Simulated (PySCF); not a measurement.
# C₃H₉AlS: core binding energies at several levels of theory

How much do the core binding energies of C₃H₉AlS (`CC(C)[S][AlH2]`) depend on the level of theory, and what does each level cost?

Programs: PySCF 2.14.0, with density-fitted response routines of our own. Each step states its level of theory. These are calculated values for one molecule in the gas phase, unless marked as measured. Atoms count from 0, in the outputs and in this text.

## Step 1: The starting structure

14 atoms, charge 0, multiplicity 1; geometry from: GFN2-xTB. The atoms were then displaced at random by about 0.01 Å, so the start is not that level's minimum.

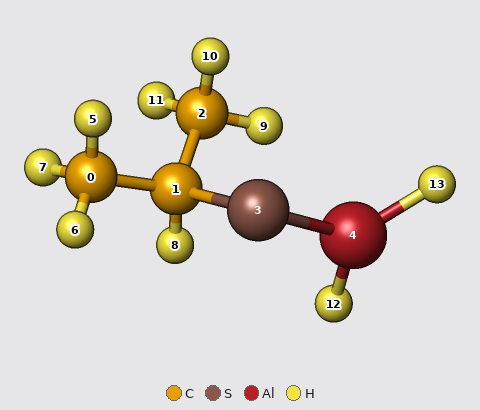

The starting geometry (carbon amber, sulfur brown, aluminium red, hydrogen yellow), atoms numbered; sticks join atoms by distance.

## Step 2: Geometry optimisation at PBE0-D3(BJ)/def2-SVP

The job: settings as JSON, then the geometry in Å.

```
{"job": {"xc": "PBE0", "basis": "def2-SVP", "d3": "d3bj", "grid": 1, "shake": 0.01, "kind": "geom"}, "charge": 0, "multiplicity": 1}
C     -1.194160    -1.549490     0.357330
C     -0.200390    -0.456350     0.009960
C     -0.780100     0.944160     0.168090
S      1.323120    -0.689120     1.122780
Al     2.362300     0.879060     0.054610
H     -1.559560    -1.395670     1.375760
H     -0.761690    -2.512950     0.256200
H     -2.054810    -1.447840    -0.321210
H      0.155240    -0.584110    -0.998550
H     -0.014280     1.694420    -0.108930
H     -1.044270     1.127790     1.222070
H     -1.633950     1.077680    -0.445420
H      2.497310     0.743800    -1.471470
H      2.898060     2.153550     0.751110
```

Started as:

```bash
> OMP_NUM_THREADS=1 python probes_run.py task.json out
```

The driver reads the jobs from task.json and runs them one after another.

Standard output:

```text
step   0  E = -759.69051286  max force = 0.031957
step   1  E = -759.69803696  max force = 0.005174
step   2  E = -759.70075143  max force = 0.004931
step   3  E = -759.70386845  max force = 0.004545
step   4  E = -759.70442672  max force = 0.002460
step   5  E = -759.70464233  max force = 0.001335
step   6  E = -759.70475284  max force = 0.000740
step   7  E = -759.70487322  max force = 0.001309
step   8  E = -759.70496353  max force = 0.001076
step   9  E = -759.70507477  max force = 0.000612
step  10  E = -759.70512921  max force = 0.000603
step  11  E = -759.70517260  max force = 0.000385
step  12  E = -759.70517783  max force = 0.000207
optimisation converged
```

It took 82 s on 1 thread of Arm Neoverse V1, shared host; peak memory 0.52 GiB.

The steps of the relaxation:

```
step  energy from step 0 (eV)  largest force component (eV/Å)
   0                   0.0000                          1.6433
   1                  -0.2047                          0.2661
   2                  -0.2786                          0.2536
   3                  -0.3634                          0.2337
   4                  -0.3786                          0.1265
   5                  -0.3845                          0.0686
   6                  -0.3875                          0.0381
   7                  -0.3908                          0.0673
   8                  -0.3932                          0.0553
   9                  -0.3962                          0.0315
  10                  -0.3977                          0.0310
  11                  -0.3989                          0.0198
  12                  -0.3991                          0.0106
```

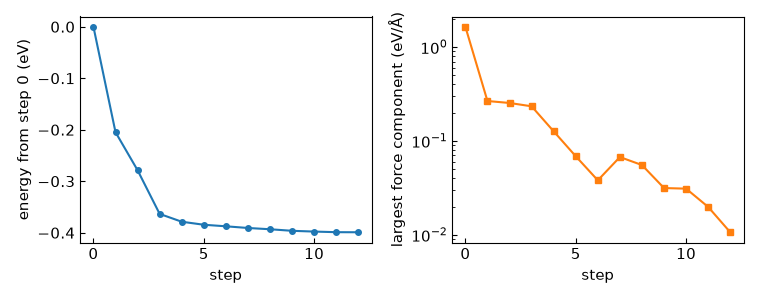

Energy and largest force along the relaxation.

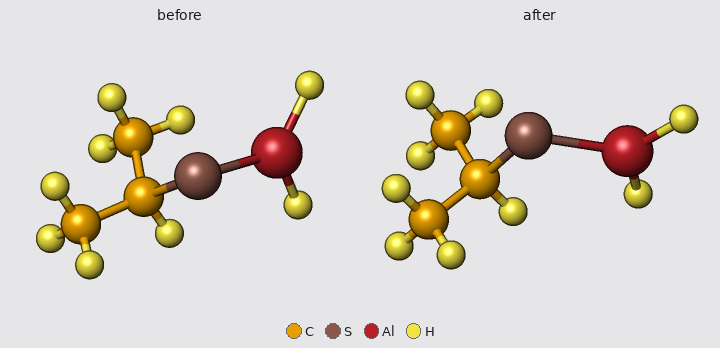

Before and after, at one scale.

Close pairs (by a distance rule), those that changed most:

```
   bond  before (Å)  after (Å)  change (Å)
Al4–H12       1.538      1.589      +0.051
  C1–S3       1.901      1.856      -0.045
 C2–H11       1.060      1.103      +0.043
  C0–H6       1.061      1.099      +0.038
Al4–H13       1.548      1.584      +0.036
  C1–H8       1.077      1.102      +0.025
 S3–Al4       2.163      2.173      +0.010
  C0–H5       1.093      1.101      +0.009
```

The next job starts from the end point, and lists it.

```
                         at the end point                value
  point group (found at 0.08 Å tolerance)                   C1
rotational constants (GHz, main isotopes)  5.374, 1.689, 1.558
                        dipole moment (D)                 1.61
```

## Step 3: Core holes by ΔSCF: SCAN, X2C

The job: settings as JSON, then the geometry in Å.

```
{"job": {"kind": "xps"}, "charge": 0, "multiplicity": 1}
C     -0.993323    -1.514062     0.296503
C     -0.295749    -0.185933     0.053517
C     -1.250763     0.994340     0.095169
S      1.024475     0.026246     1.340977
Al     2.725817     0.702047     0.169601
H     -1.463631    -1.532877     1.292265
H     -0.285919    -2.353720     0.240472
H     -1.782140    -1.672912    -0.456628
H      0.204138    -0.214104    -0.928317
H     -0.732875     1.938299    -0.128457
H     -1.712402     1.089949     1.090359
H     -2.055986     0.859428    -0.645737
H      2.546410     0.826154    -1.404507
H      4.062795     1.022527     0.956409
```

With the program's defaults for keys left out, this is: delta-SCF UKS SCAN, pcX-2 on the ionised atom, pcseg-1 elsewhere, spin-free X2C.

Standard output:

```text
ground state, core basis on atom 0 (C), 154 functions
  cycle   1  E = -761.63977610  |g| = 4.77e-01
  cycle   2  E = -761.54445065  |g| = 7.14e-01
  cycle   3  E = -761.70302823  |g| = 1.28e-01
  cycle   4  E = -761.70866594  |g| = 3.79e-02
  cycle   5  E = -761.70905634  |g| = 8.09e-03
  cycle   6  E = -761.70907500  |g| = 3.30e-03
  cycle   7  E = -761.70907882  |g| = 1.43e-03
  cycle   8  E = -761.70907929  |g| = 3.58e-04
  E(ground) = -761.76050777 Eh
hole in C 1s of atom 0
  cycle   1  E = -750.46365099  |g| = 1.51e+00
  cycle   2  E = -749.73593400  |g| = 1.84e+00
  cycle   3  E = -750.96705118  |g| = 3.57e-01
  cycle   4  E = -751.00151841  |g| = 2.12e-01
  cycle   5  E = -751.02550933  |g| = 5.66e-02
  cycle   6  E = -751.02687499  |g| = 1.43e-02
  cycle   7  E = -751.02698177  |g| = 5.56e-03
  cycle   8  E = -751.02700341  |g| = 1.64e-03
  cycle   9  E = -751.02700581  |g| = 9.24e-04
  cycle  10  E = -751.02700563  |g| = 3.02e-04
  E(ion) = -751.07784550 Eh   <S^2> = 0.7678   hole on atom = 1.000   binding energy = 290.690 eV
ground state, core basis on atom 1 (C), 154 functions
  cycle   1  E = -761.71112880  |g| = 5.91e-02
  cycle   2  E = -761.71108567  |g| = 2.42e-02
  cycle   3  E = -761.71113108  |g| = 1.99e-02
  cycle   4  E = -761.71123569  |g| = 2.63e-03
  cycle   5  E = -761.71123844  |g| = 6.09e-04
  cycle   6  E = -761.71123613  |g| = 8.37e-05
  E(ground) = -761.76239874 Eh
hole in C 1s of atom 1
  cycle   1  E = -750.41676180  |g| = 1.52e+00
  cycle   2  E = -748.54370142  |g| = 2.39e+00
  cycle   3  E = -750.85879829  |g| = 4.76e-01
  cycle   4  E = -750.94801640  |g| = 2.82e-01
  cycle   5  E = -751.00018191  |g| = 9.77e-02
  cycle   6  E = -751.00479121  |g| = 1.97e-02
  cycle   7  E = -751.00506684  |g| = 8.50e-03
  cycle   8  E = -751.00513289  |g| = 3.43e-03
  cycle   9  E = -751.00514995  |g| = 2.27e-03
  cycle  10  E = -751.00515739  |g| = 7.01e-04
  cycle  11  E = -751.00515930  |g| = 2.72e-04
  E(ion) = -751.05706669 Eh   <S^2> = 0.7831   hole on atom = 1.000   binding energy = 291.307 eV
ground state, core basis on atom 3 (S), 165 functions
  cycle   1  E = -761.85588161  |g| = 4.05e-01
  cycle   2  E = -761.85556152  |g| = 4.81e-02
  cycle   3  E = -761.85428770  |g| = 8.09e-02
  cycle   4  E = -761.85626356  |g| = 5.46e-03
  cycle   5  E = -761.85626599  |g| = 2.31e-03
  cycle   6  E = -761.85626504  |g| = 3.15e-04
  E(ground) = -761.89382754 Eh
hole in S 1s of atom 3
  cycle   1  E = -669.63587855  |g| = 5.08e+00
  cycle   2  E = -669.78648355  |g| = 2.24e+00
  cycle   3  E = -669.96261247  |g| = 1.23e+00
  cycle   4  E = -670.80987093  |g| = 3.34e-01
  cycle   5  E = -670.86603595  |g| = 1.09e-01
  cycle   6  E = -670.87091016  |g| = 4.36e-02
  cycle   7  E = -670.87168067  |g| = 1.76e-02
  cycle   8  E = -670.87181265  |g| = 7.56e-03
  cycle   9  E = -670.87184095  |g| = 8.81e-04
  cycle  10  E = -670.87184240  |g| = 4.10e-04
  E(ion) = -670.90088498 Eh   <S^2> = 0.7514   hole on atom = 1.000   binding energy = 2476.044 eV
hole in S 2p of atom 3
  cycle   1  E = -755.18817613  |g| = 1.53e+00
  cycle   2  E = -754.96132691  |g| = 1.37e+00
  cycle   3  E = -755.58500302  |g| = 3.24e-01
  cycle   4  E = -755.64214075  |g| = 1.04e-01
  cycle   5  E = -755.64746948  |g| = 3.59e-02
  cycle   6  E = -755.64811204  |g| = 1.14e-02
  cycle   7  E = -755.64818181  |g| = 3.53e-03
  cycle   8  E = -755.64818734  |g| = 1.91e-03
  cycle   9  E = -755.64819104  |g| = 8.18e-04
  cycle  10  E = -755.64819079  |g| = 2.98e-04
  E(ion) = -755.69206258 Eh   <S^2> = 0.7554   hole on atom = 1.001   binding energy = 168.759 eV
  2p3/2 = 168.225 eV   2p1/2 = 169.459 eV
ground state, core basis on atom 4 (Al), 165 functions
  cycle   1  E = -761.77800838  |g| = 2.42e-01
  cycle   2  E = -761.77778459  |g| = 5.34e-02
  cycle   3  E = -761.77712025  |g| = 6.43e-02
  cycle   4  E = -761.77830831  |g| = 1.37e-02
  cycle   5  E = -761.77835268  |g| = 8.05e-04
  cycle   6  E = -761.77835276  |g| = 2.00e-04
  E(ground) = -761.79360441 Eh
hole in Al 1s of atom 4
  cycle   1  E = -703.18250086  |g| = 3.97e+00
  cycle   2  E = -702.68582352  |g| = 2.22e+00
  cycle   3  E = -703.23806019  |g| = 1.11e+00
  cycle   4  E = -704.06173920  |g| = 4.41e-01
  cycle   5  E = -704.17738524  |g| = 1.52e-01
  cycle   6  E = -704.19154964  |g| = 5.60e-02
  cycle   7  E = -704.19339812  |g| = 1.87e-02
  cycle   8  E = -704.19355236  |g| = 8.06e-03
  cycle   9  E = -704.19359241  |g| = 1.48e-03
  cycle  10  E = -704.19359289  |g| = 5.17e-04
  cycle  11  E = -704.19359338  |g| = 1.01e-04
  E(ion) = -704.21264160 Eh   <S^2> = 0.7531   hole on atom = 1.000   binding energy = 1566.858 eV
hole in Al 2p of atom 4
  cycle   1  E = -758.51833781  |g| = 1.07e+00
  cycle   2  E = -757.92732291  |g| = 1.23e+00
  cycle   3  E = -758.54405784  |g| = 5.63e-01
  cycle   4  E = -758.79834684  |g| = 1.02e-01
  cycle   5  E = -758.80153856  |g| = 5.93e-02
  cycle   6  E = -758.80409186  |g| = 1.87e-02
  cycle   7  E = -758.80427797  |g| = 9.04e-03
  cycle   8  E = -758.80432342  |g| = 2.70e-03
  cycle   9  E = -758.80432927  |g| = 8.98e-04
  cycle  10  E = -758.80432939  |g| = 3.14e-04
  E(ion) = -758.82663038 Eh   <S^2> = 0.7610   hole on atom = 1.003   binding energy = 80.735 eV
  2p3/2 = 80.298 eV   2p1/2 = 80.847 eV
```

Wall time 46 s (1 thread of Arm Neoverse V1, shared host); peak memory 0.73 GiB.

Binding energies by hole, beside the orbital energy of the ground state; the difference holds orbital relaxation and, for a density functional, its self-interaction error:

```
       hole  stands for                 environment  ΔSCF (eV; 2p as the shell's mean)  −ε (eV)   ⟨S²⟩
  C1s on C0      C0, C2               methyl carbon                             290.69    273.6  0.768
  C1s on C1          C1          sp3 CH bonded to S                             291.31    275.0  0.783
  S1s on S3          S3      sulfur bonded to C, Al                            2476.04   2414.5  0.751
  S2p on S3          S3      sulfur bonded to C, Al                             168.64    157.6  0.755
Al1s on Al4         Al4  aluminium bonded to S, 2 H                            1566.86   1518.4  0.753
Al2p on Al4         Al4  aluminium bonded to S, 2 H                              80.48     70.9  0.761
```

Each hole run stands for the others of its class of like atoms.

With the spin-orbit splitting: S3 2p3/2 168.22, 2p1/2 169.46 eV; Al4 2p3/2 80.30, 2p1/2 80.85 eV. The table gives each 2p level as the mean over the whole 2p shell (two parts 2p3/2, one part 2p1/2), which differs a little from the single hole in the log.

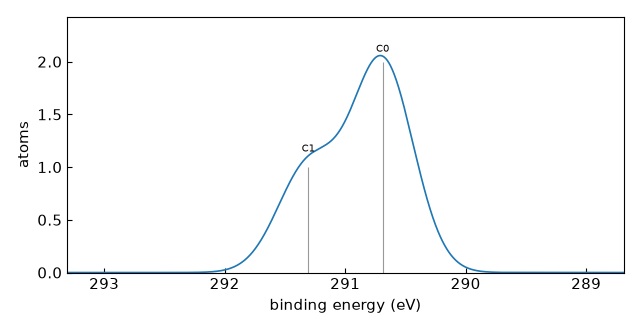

The C1s photoelectron lines, weighted by the number of atoms. Lines are broadened to a width of 0.60 eV (Gaussian).

## Step 4: X-ray photoelectron lines: B3LYP, X2C

Settings changed since step 3:

```diff
@@ -1,2 +1,2 @@
-{"job": {"kind": "xps"}, "charge": 0, "multiplicity": 1}
+{"job": {"kind": "xps", "xc": "B3LYP"}, "charge": 0, "multiplicity": 1}
 C     -0.993323    -1.514062     0.296503
```

Level: delta-SCF UKS B3LYP, pcX-2 on the ionised atom, pcseg-1 elsewhere, spin-free X2C.

Standard output:

```text
ground state, core basis on atom 0 (C), 154 functions
  cycle   1  E = -761.77074467  |g| = 3.99e-01
  cycle   2  E = -761.73940784  |g| = 5.12e-01
  cycle   3  E = -761.81968527  |g| = 6.08e-02
  cycle   4  E = -761.82077798  |g| = 2.70e-02
  cycle   5  E = -761.82098157  |g| = 4.82e-03
  cycle   6  E = -761.82098490  |g| = 1.64e-03
  cycle   7  E = -761.82098756  |g| = 4.19e-04
  E(ground) = -761.82123662 Eh
hole in C 1s of atom 0
  cycle   1  E = -750.57993326  |g| = 1.51e+00
  cycle   2  E = -750.07039311  |g| = 1.72e+00
  cycle   3  E = -751.10202725  |g| = 2.75e-01
  cycle   4  E = -751.12841811  |g| = 1.14e-01
  cycle   5  E = -751.13513606  |g| = 3.07e-02
  cycle   6  E = -751.13558714  |g| = 6.98e-03
  cycle   7  E = -751.13561548  |g| = 1.98e-03
  cycle   8  E = -751.13561911  |g| = 9.33e-04
  cycle   9  E = -751.13561930  |g| = 3.31e-04
  E(ion) = -751.13576984 Eh   <S^2> = 0.7599   hole on atom = 1.000   binding energy = 290.766 eV
ground state, core basis on atom 1 (C), 154 functions
  cycle   1  E = -761.82235533  |g| = 4.31e-02
  cycle   2  E = -761.82226818  |g| = 2.48e-02
  cycle   3  E = -761.82232629  |g| = 1.97e-02
  cycle   4  E = -761.82242477  |g| = 1.05e-03
  cycle   5  E = -761.82242623  |g| = 2.08e-04
  E(ground) = -761.82244464 Eh
hole in C 1s of atom 1
  cycle   1  E = -750.53696542  |g| = 1.53e+00
  cycle   2  E = -749.35625837  |g| = 2.15e+00
  cycle   3  E = -751.05905915  |g| = 3.42e-01
  cycle   4  E = -751.10919298  |g| = 1.20e-01
  cycle   5  E = -751.11692378  |g| = 2.45e-02
  cycle   6  E = -751.11724708  |g| = 5.18e-03
  cycle   7  E = -751.11726651  |g| = 2.29e-03
  cycle   8  E = -751.11727365  |g| = 6.98e-04
  cycle   9  E = -751.11727334  |g| = 3.31e-04
  E(ion) = -751.11727691 Eh   <S^2> = 0.7638   hole on atom = 1.000   binding energy = 291.302 eV
ground state, core basis on atom 3 (S), 165 functions
  cycle   1  E = -761.95593650  |g| = 2.23e-01
  cycle   2  E = -761.95599959  |g| = 4.07e-02
  cycle   3  E = -761.95595295  |g| = 3.25e-02
  cycle   4  E = -761.95615799  |g| = 8.55e-03
  cycle   5  E = -761.95617853  |g| = 1.35e-03
  cycle   6  E = -761.95618038  |g| = 2.30e-04
  E(ground) = -761.95629581 Eh
hole in S 1s of atom 3
  cycle   1  E = -669.81783027  |g| = 5.14e+00
  cycle   2  E = -670.13928867  |g| = 2.20e+00
  cycle   3  E = -670.64621705  |g| = 8.77e-01
  cycle   4  E = -670.99944125  |g| = 2.74e-01
  cycle   5  E = -671.03851942  |g| = 7.07e-02
  cycle   6  E = -671.04081409  |g| = 2.68e-02
  cycle   7  E = -671.04115745  |g| = 6.97e-03
  cycle   8  E = -671.04117968  |g| = 6.13e-04
  cycle   9  E = -671.04117991  |g| = 3.33e-04
  E(ion) = -671.04121581 Eh   <S^2> = 0.7516   hole on atom = 1.000   binding energy = 2473.925 eV
hole in S 2p of atom 3
  cycle   1  E = -755.31746476  |g| = 1.52e+00
  cycle   2  E = -755.24200120  |g| = 1.27e+00
  cycle   3  E = -755.73904016  |g| = 2.03e-01
  cycle   4  E = -755.76033500  |g| = 8.48e-02
  cycle   5  E = -755.76395688  |g| = 2.65e-02
  cycle   6  E = -755.76433548  |g| = 4.62e-03
  cycle   7  E = -755.76434439  |g| = 1.24e-03
  cycle   8  E = -755.76434540  |g| = 4.26e-04
  E(ion) = -755.76444116 Eh   <S^2> = 0.7531   hole on atom = 1.001   binding energy = 168.489 eV
  2p3/2 = 167.994 eV   2p1/2 = 169.217 eV
ground state, core basis on atom 4 (Al), 165 functions
  cycle   1  E = -761.86320330  |g| = 1.37e-01
  cycle   2  E = -761.86327001  |g| = 2.85e-02
  cycle   3  E = -761.86327814  |g| = 1.86e-02
  cycle   4  E = -761.86332833  |g| = 6.82e-03
  cycle   5  E = -761.86334200  |g| = 3.27e-04
  E(ground) = -761.86356009 Eh
hole in Al 1s of atom 4
  cycle   1  E = -703.29403705  |g| = 4.02e+00
  cycle   2  E = -703.02547638  |g| = 2.15e+00
  cycle   3  E = -703.70196270  |g| = 8.99e-01
  cycle   4  E = -704.17538597  |g| = 4.50e-01
  cycle   5  E = -704.31541209  |g| = 9.08e-02
  cycle   6  E = -704.32044365  |g| = 3.60e-02
  cycle   7  E = -704.32124693  |g| = 9.16e-03
  cycle   8  E = -704.32128746  |g| = 3.15e-03
  cycle   9  E = -704.32129374  |g| = 9.67e-04
  cycle  10  E = -704.32129525  |g| = 3.94e-04
  E(ion) = -704.32152065 Eh   <S^2> = 0.7531   hole on atom = 1.000   binding energy = 1565.799 eV
hole in Al 2p of atom 4
  cycle   1  E = -758.61069775  |g| = 1.07e+00
  cycle   2  E = -758.25909127  |g| = 1.12e+00
  cycle   3  E = -758.72944901  |g| = 4.53e-01
  cycle   4  E = -758.89080721  |g| = 7.89e-02
  cycle   5  E = -758.89422605  |g| = 2.76e-02
  cycle   6  E = -758.89478442  |g| = 7.70e-03
  cycle   7  E = -758.89482877  |g| = 2.15e-03
  cycle   8  E = -758.89483822  |g| = 9.68e-04
  cycle   9  E = -758.89484192  |g| = 6.11e-04
  cycle  10  E = -758.89484472  |g| = 4.83e-04
  E(ion) = -758.89505753 Eh   <S^2> = 0.7634   hole on atom = 1.003   binding energy = 80.777 eV
  2p3/2 = 80.500 eV   2p1/2 = 80.950 eV
```

Wall time 53 s (1 thread of Arm Neoverse V1, shared host); peak memory 0.81 GiB.

Binding energies by hole, beside the orbital energy of the ground state; the difference holds orbital relaxation and, for a density functional, its self-interaction error:

```
       hole  stands for                 environment  ΔSCF (eV; 2p as the shell's mean)  −ε (eV)   ⟨S²⟩
  C1s on C0      C0, C2               methyl carbon                             290.77    277.0  0.760
  C1s on C1          C1          sp3 CH bonded to S                             291.30    278.2  0.764
  S1s on S3          S3      sulfur bonded to C, Al                            2473.93   2424.6  0.752
  S2p on S3          S3      sulfur bonded to C, Al                             168.40    159.8  0.753
Al1s on Al4         Al4  aluminium bonded to S, 2 H                            1565.80   1527.6  0.753
Al2p on Al4         Al4  aluminium bonded to S, 2 H                              80.65     73.1  0.763
```

Each hole run stands for the others of its class of like atoms.

With the spin-orbit splitting: S3 2p3/2 167.99, 2p1/2 169.22 eV; Al4 2p3/2 80.50, 2p1/2 80.95 eV. The table gives each 2p level as the mean over the whole 2p shell (two parts 2p3/2, one part 2p1/2), which differs a little from the single hole in the log.

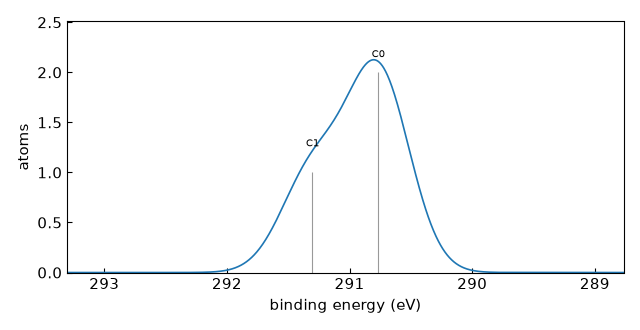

The C1s photoelectron lines, weighted by the number of atoms. Lines are broadened to a width of 0.60 eV (Gaussian).

(Part 1 of 4 ends here.)
